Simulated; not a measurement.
**Run report: BH4SCl, nudged elastic band**

The run: nudged elastic band of BH4SCl. Method and program: RKS B3LYP/def2-SVP.

It belongs to a series of runs on one base structure; here: band between the two ends. Figures and captions count atoms from 1; the log counts them from 0 in places.

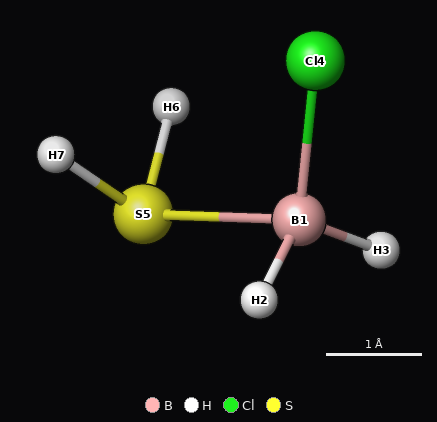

*The input geometry (ball-and-stick view, seen at a tilt; atoms are numbered from 1 in the order of the input).*

Bond lengths as drawn: B–Cl 1.83 Å, B–H 1.21 Å, B–S 2.12 Å and H–S 1.36 Å.

### The input
```yaml
crystal:
  periodic: [false, false, false]
  atoms:
    - { symbol: B, position_ang: [-0.01153, 0.035178, 0.087816] }
    - { symbol: H, position_ang: [0.236576, 0.617408, 1.117226] }
    - { symbol: H, position_ang: [0.847768, -0.000453, -0.761025] }
    - { symbol: Cl, position_ang: [-1.720318, 0.232847, -0.533233] }
    - { symbol: S, position_ang: [0.171286, -1.957067, 0.802981] }
    - { symbol: H, position_ang: [-0.386137, -2.633242, -0.231247] }
    - { symbol: H, position_ang: [-0.956244, -2.046471, 1.550082] }
basis:
  gaussian: { orbitals: def2-SVP }
hamiltonian:
  xc: b3lyp
neb:
  order_check: false
  images: 7
  f_tol: 0.05
  max_iterations: 60
  spring: 20.0
  final_atoms:
    - { symbol: B, position_ang: [-0.01071499, -0.47977833, -0.95415088] }
    - { symbol: H, position_ang: [-0.38106679, -0.22064502, 3.35633783] }
    - { symbol: H, position_ang: [0.90673113, 0.28834683, -1.03710629] }
    - { symbol: Cl, position_ang: [-1.60251993, 0.01513046, -1.51522815] }
    - { symbol: S, position_ang: [0.33883006, -2.08740241, -0.25196263] }
    - { symbol: H, position_ang: [-0.90813484, -2.61127746, -0.33670706] }
    - { symbol: H, position_ang: [-0.16172366, -0.65617408, 2.77141719] }
  initial_path:
    images:
      - { positions_ang: [[-0.01153, 0.035178, 0.087816], [0.236576, 0.617408, 1.117226], [0.847768, -0.000453, -0.761025], [-1.720318, 0.232847, -0.533233], [0.171286, -1.957067, 0.802981], [-0.386137, -2.633242, -0.231247], [-0.956244, -2.046471, 1.550082]] }
      - { positions_ang: [[-0.02861076, 0.03531211, 0.07749221], [0.16705039, 0.44885253, 1.23373469], [0.86872682, 0.04031251, -0.71260048], [-1.71703288, 0.16191549, -0.61244479], [0.08779623, -1.98732095, 0.75558026], [-0.45922419, -2.68177569, -0.28614968], [-0.73730461, -1.769096, 1.5769878]] }
      - { positions_ang: [[-0.04569153, 0.03544623, 0.06716841], [0.09752477, 0.28029707, 1.35024337], [0.88968565, 0.08107801, -0.66417596], [-1.71374775, 0.09098398, -0.69165658], [0.00430646, -2.0175749, 0.70817952], [-0.53231137, -2.73030939, -0.34105236], [-0.51836523, -1.49172101, 1.60389359]] }
      - { positions_ang: [[-0.06277229, 0.03558034, 0.05684462], [0.02799916, 0.1117416, 1.46675206], [0.91064447, 0.12184352, -0.61575144], [-1.71046263, 0.02005248, -0.77086837], [-0.07918331, -2.04782885, 0.66077878], [-0.60539856, -2.77884308, -0.39595504], [-0.29942584, -1.21434601, 1.63079939]] }
      - { positions_ang: [[-0.07985306, 0.03571446, 0.04652083], [-0.04152645, -0.05681386, 1.58326075], [0.9316033, 0.16260902, -0.56732692], [-1.70717751, -0.05087903, -0.85008016], [-0.16267308, -2.0780828, 0.61337804], [-0.67848574, -2.82737677, -0.45085772], [-0.08048645, -0.93697101, 1.65770519]] }
      - { positions_ang: [[-0.06256854, -0.09315874, -0.2036471], [-0.12641154, -0.09777165, 2.02653002], [0.92538526, 0.19404348, -0.68477177], [-1.68101311, -0.03437666, -1.01636716], [-0.0372973, -2.0804127, 0.39704287], [-0.73589802, -2.77335194, -0.42232005], [-0.10079575, -0.86677178, 1.93613319]] }
      - { positions_ang: [[-0.04528402, -0.22203194, -0.45381503], [-0.21129662, -0.13872944, 2.46979929], [0.91916721, 0.22547793, -0.80221661], [-1.65484872, -0.01787428, -1.18265416], [0.08807849, -2.0827426, 0.18070771], [-0.79331029, -2.71932712, -0.39378239], [-0.12110506, -0.79657255, 2.21456119]] }
      - { positions_ang: [[-0.0279995, -0.35090513, -0.70398296], [-0.2961817, -0.17968723, 2.91306856], [0.91294917, 0.25691238, -0.91966145], [-1.62868432, -0.00137191, -1.34894116], [0.21345428, -2.0850725, -0.03562746], [-0.85072256, -2.66530229, -0.36524472], [-0.14141436, -0.72637332, 2.49298919]] }
      - { positions_ang: [[-0.01071499, -0.47977833, -0.95415088], [-0.38106679, -0.22064502, 3.35633783], [0.90673113, 0.28834683, -1.03710629], [-1.60251993, 0.01513046, -1.51522815], [0.33883006, -2.08740241, -0.25196263], [-0.90813484, -2.61127746, -0.33670706], [-0.16172366, -0.65617408, 2.77141719]] }
```

Machine: 1 thread of Arm Neoverse V1, 24 GiB of memory available, shared host.

Command:
```bash
dft run input.yaml --threads 1 --pin off --max-ram 2048MiB --backend cpu --events-out ev --progress --plain --runs-dir out
```

### The program's output
```
Engine: dft, aarch64-unknown-linux-gnu
Functional definition: B3LYP
  parameter a0 = 0.2
  parameter ax = 0.72
  parameter ac = 0.81
  exchange = (1 - a0 - ax)*slater_x + ax*b88_x + a0*exact_x
  correlation = (1 - ac)*vwn_rpa_c + ac*lyp_c
731 factors; integrals over basis functions are off by at most 2.3e-4 eV
mean field evaluation 1: about -24091.6119 eV, gradient 2.1e1 eV
mean field evaluation 2: about -24091.8044 eV, gradient 2.1e1 eV
mean field evaluation 4: about -24093.3032 eV, gradient 8.5e-1 eV
mean field evaluation 8: about -24093.3293 eV, gradient 1.9e-2 eV
mean field -24093.32929878 eV, -885.4135206849 hartree, gradient 1.3e-5 eV, S^2 0.000000; 0 other end points of the search recorded, 0 dependent functions left out
the calculation of the forces begins
reference -24093.32951859 eV, -885.4135287631 hartree; 21, 21 occupied and 49, 49 virtual orbitals, 731 factors
729 factors; integrals over basis functions are off by at most 5.1e-4 eV
mean field evaluation 16: about -24093.0492 eV, gradient 1.4e1 eV
mean field -24093.74041454 eV, -885.4286289107 hartree, gradient 2.5e-5 eV, S^2 0.000000; 0 other end points of the search recorded, 0 dependent functions left out
[... from here on the field's lines of each further geometry are left out, up to the last ...]
NEB iter   1: max|band force component| = 6.859e0 eV/Å  barrier→ = 3.6276 eV  barrier← = 4.0387 eV  Δτ_max = 0.1967 Å  (220 SCF iters)
NEB iter   2: max|band force component| = 3.959e0 eV/Å  barrier→ = 2.5523 eV  barrier← = 2.9634 eV  Δτ_max = 0.2000 Å  (204 SCF iters)
NEB iter   3: max|band force component| = 2.479e0 eV/Å  barrier→ = 1.6202 eV  barrier← = 2.0313 eV  Δτ_max = 0.2000 Å  (198 SCF iters)
NEB iter   4: max|band force component| = 2.458e0 eV/Å  barrier→ = 1.2720 eV  barrier← = 1.6831 eV  Δτ_max = 0.1016 Å  (194 SCF iters)
NEB iter   5: max|band force component| = 1.832e0 eV/Å  barrier→ = 1.1296 eV  barrier← = 1.5407 eV  Δτ_max = 0.1017 Å  (191 SCF iters)
NEB iter   6: max|band force component| = 5.755e-1 eV/Å  barrier→ = 1.0196 eV  barrier← = 1.4307 eV  Δτ_max = 0.2000 Å  (197 SCF iters)
NEB iter   7: max|band force component| = 7.778e-1 eV/Å  barrier→ = 0.9755 eV  barrier← = 1.3866 eV  Δτ_max = 0.1002 Å  (194 SCF iters)
NEB iter   8: max|band force component| = 5.730e-1 eV/Å  barrier→ = 0.9354 eV  barrier← = 1.3465 eV  CI = image 3  Δτ_max = 0.1004 Å  (196 SCF iters)
NEB iter   9: max|band force component| = 3.685e-1 eV/Å  barrier→ = 0.9261 eV  barrier← = 1.3372 eV  CI = image 3  Δτ_max = 0.0994 Å  (195 SCF iters)
NEB iter  10: max|band force component| = 2.847e-1 eV/Å  barrier→ = 0.9079 eV  barrier← = 1.3190 eV  CI = image 3  Δτ_max = 0.0664 Å  (191 SCF iters)
NEB iter  11: max|band force component| = 1.365e-1 eV/Å  barrier→ = 0.8985 eV  barrier← = 1.3096 eV  CI = image 3  Δτ_max = 0.0692 Å  (194 SCF iters)
NEB iter  12: max|band force component| = 9.241e-2 eV/Å  barrier→ = 0.8973 eV  barrier← = 1.3084 eV  CI = image 3  Δτ_max = 0.0891 Å  (187 SCF iters)
NEB iter  13: max|band force component| = 1.154e-1 eV/Å  barrier→ = 0.8969 eV  barrier← = 1.3080 eV  CI = image 3  Δτ_max = 0.0453 Å  (175 SCF iters)
NEB iter  14: max|band force component| = 6.193e-2 eV/Å  barrier→ = 0.8968 eV  barrier← = 1.3079 eV  CI = image 3  Δτ_max = 0.0453 Å  (168 SCF iters)
the calculation of the forces begins
reference -24093.73368363 eV, -885.4283815543 hartree; 21, 21 occupied and 49, 49 virtual orbitals, 730 factors
731 factors; integrals over basis functions are off by at most 1.7e-3 eV
mean field evaluation 896: about -24092.4325 eV, gradient 2.7e-3 eV
mean field -24092.43247902 eV, -885.3805631666 hartree, gradient 2.9e-5 eV, S^2 0.000000; 1 other end points of the search recorded, 0 dependent functions left out
the calculation of the forces begins
reference -24092.43268412 eV, -885.3805707042 hartree; 21, 21 occupied and 49, 49 virtual orbitals, 731 factors
NEB iter  15: max|band force component| = 3.143e-2 eV/Å  barrier→ = 0.8968 eV  barrier← = 1.3079 eV  CI = image 3  Δτ_max = 0.0000 Å  (337 SCF iters)
```

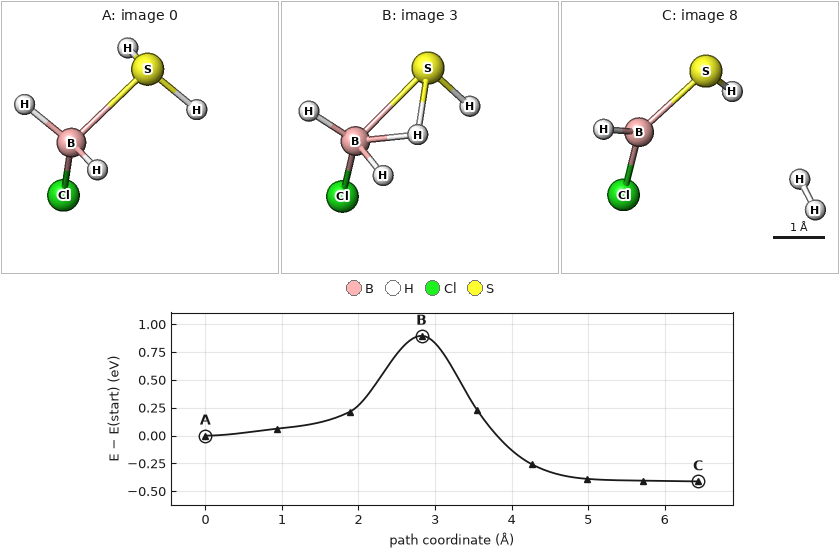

*Images of the last band (counted from 0; ball-and-stick, seen at an oblique angle) above the energy along the path; the line is a cubic interpolation that uses the forces.*

The highest image is number 3, 0.897 eV above the start and 1.308 eV above the end (the climbing image); the end lies 0.411 eV below the start. The path is 6.44 Å long. The band converged in 15 iterations.

```
Total energy: -24092.43268412 eV, -885.3805707042 hartree
Atom 0 at    -0.108293    -0.240516     0.075551 Å, force    -0.003394     0.000816     0.003328 eV/Å
Atom 1 at    -0.330046     0.024165     1.331185 Å, force     0.002099    -0.001949    -0.003146 eV/Å
Atom 2 at     0.946264     0.275331    -0.177271 Å, force     0.000830     0.000307     0.000055 eV/Å
Atom 3 at    -1.587223     0.149102    -0.872353 Å, force     0.001112    -0.000415     0.000401 eV/Å
Atom 4 at     0.325762    -2.242149     0.197924 Å, force    -0.001972     0.000167     0.001078 eV/Å
Atom 5 at    -0.957435    -2.674922     0.240228 Å, force     0.001444    -0.000590    -0.000707 eV/Å
Atom 6 at    -0.107628    -1.042811     1.237337 Å, force    -0.000119     0.001665    -0.001009 eV/Å
Dipole moment:    -0.005470    -0.254329     0.346769 e Å
this run last wrote the band of iteration 15 to [file]
```

### The last band as extended XYZ (Å, eV, eV/Å)
```
7
Properties=species:S:1:pos:R:3:forces:R:3 image=0 energy=-24093.32930
B    -0.0115    0.0352    0.0878   -0.0148  -0.0024  -0.0036
H     0.2366    0.6174    1.1172    0.0013   0.0026   0.0024
H     0.8478   -0.0005   -0.7610    0.0022   0.0002  -0.0027
Cl   -1.7203    0.2328   -0.5332    0.0113  -0.0001   0.0041
S     0.1713   -1.9571    0.8030    0.0043   0.0033   0.0004
H    -0.3861   -2.6332   -0.2312   -0.0012  -0.0020  -0.0005
H    -0.9562   -2.0465    1.5501   -0.0030  -0.0016  -0.0002
7
Properties=species:S:1:pos:R:3:forces:R:3 image=1 energy=-24093.26625
B    -0.0339    0.0883    0.0486    0.0147  -0.0018   0.0119
H    -0.0505    0.5156    1.1762    0.0229   0.0225  -0.0097
H     0.9666    0.1938   -0.6126   -0.0056   0.0001  -0.0254
Cl   -1.6017    0.2027   -0.8625   -0.0190  -0.0059   0.0135
S     0.2111   -2.0866    0.5951    0.0034   0.0116   0.0236
H    -0.8481   -2.5930   -0.0800    0.0239   0.0016  -0.0293
H    -0.4620   -2.0726    1.7679   -0.0402  -0.0280   0.0154
7
Properties=species:S:1:pos:R:3:forces:R:3 image=2 energy=-24093.11619
B    -0.1257    0.0604    0.0526   -0.0240   0.1641   0.0129
H    -0.3582    0.2566    1.2214   -0.0310   0.1093  -0.0750
H     0.9710    0.3016   -0.3750    0.0008   0.0423  -0.0897
Cl   -1.5319    0.2240   -1.0560   -0.0005   0.0277  -0.0768
S     0.2352   -2.2269    0.3495   -0.0171   0.0166   0.0645
H    -1.0529   -2.6331    0.2485   -0.0046   0.0171   0.0024
H     0.0440   -1.7344    1.5916    0.0764  -0.3771   0.1617
7
Properties=species:S:1:pos:R:3:forces:R:3 image=3 energy=-24092.43248
B    -0.1083   -0.2405    0.0756   -0.0034   0.0008   0.0033
H    -0.3300    0.0242    1.3312    0.0021  -0.0019  -0.0031
H     0.9463    0.2753   -0.1773    0.0008   0.0003   0.0001
Cl   -1.5872    0.1491   -0.8724    0.0011  -0.0004   0.0004
S     0.3258   -2.2421    0.1979   -0.0020   0.0002   0.0011
H    -0.9574   -2.6749    0.2402    0.0014  -0.0006  -0.0007
H    -0.1076   -1.0428    1.2373   -0.0001   0.0017  -0.0010
7
Properties=species:S:1:pos:R:3:forces:R:3 image=4 energy=-24093.09666
B    -0.0321   -0.4791   -0.2066    0.0994  -0.3646  -0.4480
H    -0.3321    0.0231    1.6239   -0.0495   0.0462   0.4111
H     0.9244    0.2471   -0.2124   -0.0199  -0.0590  -0.0518
Cl   -1.5892    0.1565   -0.7805    0.0431  -0.0466   0.0519
S     0.3237   -2.2793   -0.0670    0.0083  -0.0512  -0.3222
H    -0.9558   -2.6895    0.1104    0.0243  -0.0271  -0.1502
H    -0.1577   -0.7307    1.5649   -0.1056   0.5023   0.5092
7
Properties=species:S:1:pos:R:3:forces:R:3 image=5 energy=-24093.58809
B    -0.0046   -0.5408   -0.4363    0.0043  -0.0436  -0.1090
H    -0.3977    0.0931    2.0280   -0.0367   0.0593   0.1895
H     0.9304    0.2075   -0.3803    0.0223  -0.0269  -0.0989
Cl   -1.6035    0.1161   -0.7756    0.0079  -0.0340  -0.0244
S     0.3346   -2.2878   -0.2033    0.0022  -0.0106  -0.0527
H    -0.9468   -2.7247   -0.1714   -0.0102  -0.0258  -0.1082
H    -0.1310   -0.6152    1.9714    0.0102   0.0816   0.2038
7
Properties=species:S:1:pos:R:3:forces:R:3 image=6 energy=-24093.71772
B    -0.0092   -0.5584   -0.5870    0.0235  -0.0306  -0.0448
H    -0.4649    0.1249    2.4548   -0.0057   0.0042   0.0314
H     0.9238    0.1942   -0.5514   -0.0039   0.0118  -0.0149
Cl   -1.6266    0.0819   -0.8496   -0.0037   0.0013   0.0068
S     0.3529   -2.2982   -0.3841   -0.0249  -0.0003   0.0112
H    -0.9165   -2.7692   -0.4473    0.0131   0.0008  -0.0249
H    -0.0781   -0.5269    2.3973    0.0016   0.0129   0.0353
7
Properties=species:S:1:pos:R:3:forces:R:3 image=7 energy=-24093.73345
B    -0.0135   -0.5232   -0.7804   -0.0037   0.0009  -0.0018
H    -0.4272    0.0033    2.9739    0.0005  -0.0005   0.0077
H     0.9070    0.2455   -0.7999    0.0008   0.0001  -0.0043
Cl   -1.6326    0.0627   -1.1409    0.0021  -0.0011  -0.0048
S     0.3597   -2.2250   -0.3780   -0.0013  -0.0007   0.0001
H    -0.8977   -2.7237   -0.4598    0.0019   0.0019   0.0004
H    -0.1141   -0.5915    2.6178   -0.0004  -0.0007   0.0026
7
Properties=species:S:1:pos:R:3:forces:R:3 image=8 energy=-24093.74042
B    -0.0107   -0.4798   -0.9542   -0.0010  -0.0050   0.0031
H    -0.3811   -0.2206    3.3563    0.0062  -0.0134  -0.0095
H     0.9067    0.2883   -1.0371    0.0010   0.0002  -0.0039
Cl   -1.6025    0.0151   -1.5152    0.0010  -0.0012  -0.0043
S     0.3388   -2.0874   -0.2520   -0.0039   0.0059  -0.0006
H    -0.9081   -2.6113   -0.3367    0.0023   0.0026   0.0009
H    -0.1617   -0.6562    2.7714   -0.0056   0.0108   0.0145
```

### Summary

| quantity | value |
| --- | --- |
| outcome | converged |
| highest image above the start | 0.897 eV |
| highest image above the end | 1.308 eV |
| wall time | 3.7 min |
| peak memory | 0.13 GiB |

Whether the highest image is a saddle point, and of what order, was not checked.
